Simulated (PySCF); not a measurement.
```xyz
12

F    -0.1804    1.9374   -1.3507
C    -0.7121    0.9587   -0.6339
N    -1.9677    0.7783   -0.4208
C    -2.0143   -0.3456    0.3643
C    -0.7597   -0.8055    0.5955
N     0.1129    0.0458   -0.0565
Si    1.8686    0.0654   -0.1583
Cl    2.4991   -1.4970    0.9122
H    -2.9562   -0.7289    0.6983
H    -0.3990   -1.6440    1.1525
H     2.2067   -0.0865   -1.5664
H     2.3032    1.3214    0.4378
```

Geometry: GFN2-xTB.

Method: wB97X-D/def2-SVPD, SCF density, gas phase (PySCF).

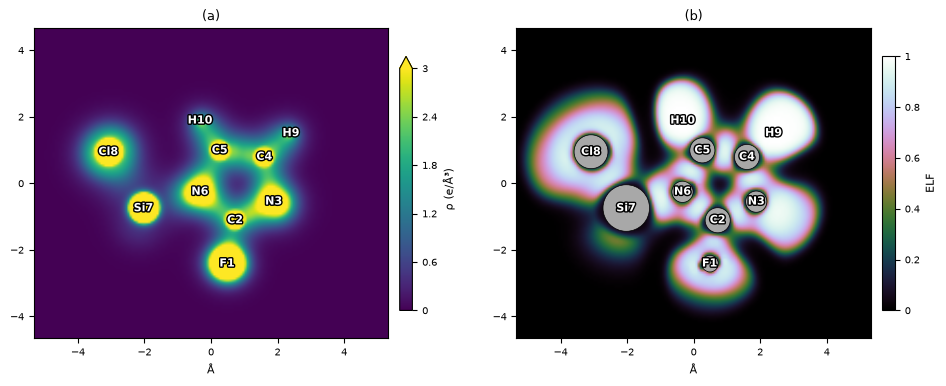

C3H4ClFN2Si (SMILES Fc1nccn1[SiH2]Cl). (a) total electron density; (b) ELF on the plane of atoms N3, C2 and N6. Grey discs cover the atomic cores in the ELF map.

**Interpret the plot.**

- Atoms in the plane: F, C, N, Si, Cl and H.
- C–N (1.29 Å): ρ is about 2.8 e/Å³ halfway; the ELF peaks at about 0.90 between the atoms: a covalent bond.
- C–F (1.32 Å): ρ at the midpoint is about 2.4 e/Å³; the ELF peaks at about 0.85 between the atoms, as expected for a shared but strongly polarised pair.
- C–C (1.36 Å): ρ is about 2.2 e/Å³ halfway; the ELF peaks at about 0.95 between the atoms (a covalent bond).
- Si–N (1.76 Å): ρ at the midpoint is about 1 e/Å³; the ELF peaks at about 0.95 between the atoms; a shared but strongly polarised pair.
- Si–Cl (2.00 Å): the density is about 0.97 e/Å³ at the midpoint; the ELF peaks at about 0.90 between the atoms: a shared but strongly polarised pair.
- The ELF also peaks beside F1, N3 and Cl8, away from the bonds: lone-pair regions.

Cost: the TDDFT wB97X-D/def2-SVPD run behind this (12 atoms in its input) took 44 s (wall time) on one thread of Arm Neoverse V1, with a peak memory of 0.88 GiB. The host was shared with other jobs, which can slow a run.
